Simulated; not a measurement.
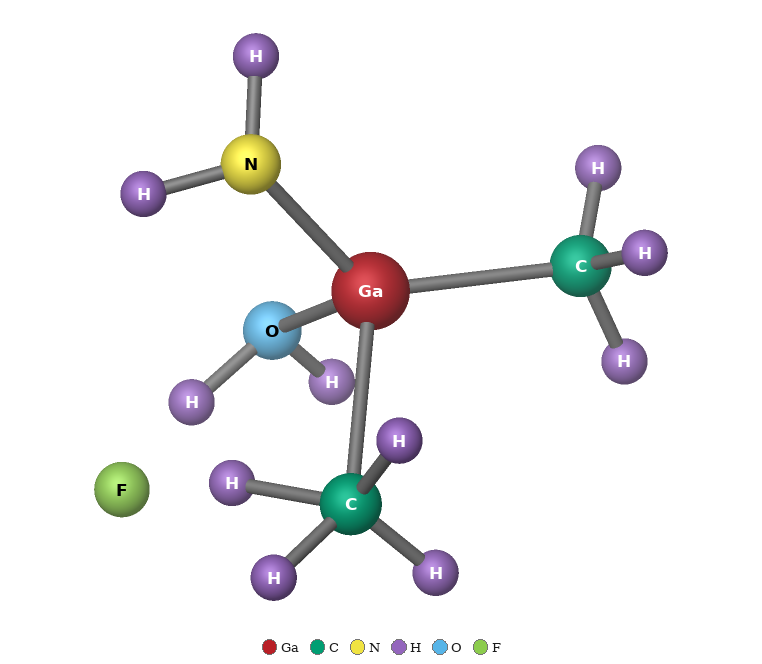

The computed structure is the end point of a PBE0-D4/def2-TZVP saddle-point search. Properties computed with RKS PBE0-D4/def2-TZVPP.

Predict the main results.

The species is C₂H₁₁FGaNO.
- HOMO energy (Kohn–Sham orbital): −6.99 eV
- LUMO energy (Kohn–Sham orbital): 0.18 eV
- HOMO–LUMO gap: 7.17 eV

The PBE0-D4/def2-TZVPP run behind this (17 atoms in its input) took 5.5 s of wall time on one NVIDIA H100 GPU, with 2 threads (processor not recorded). The GPU was shared, so the time is rough. The program was a development build.
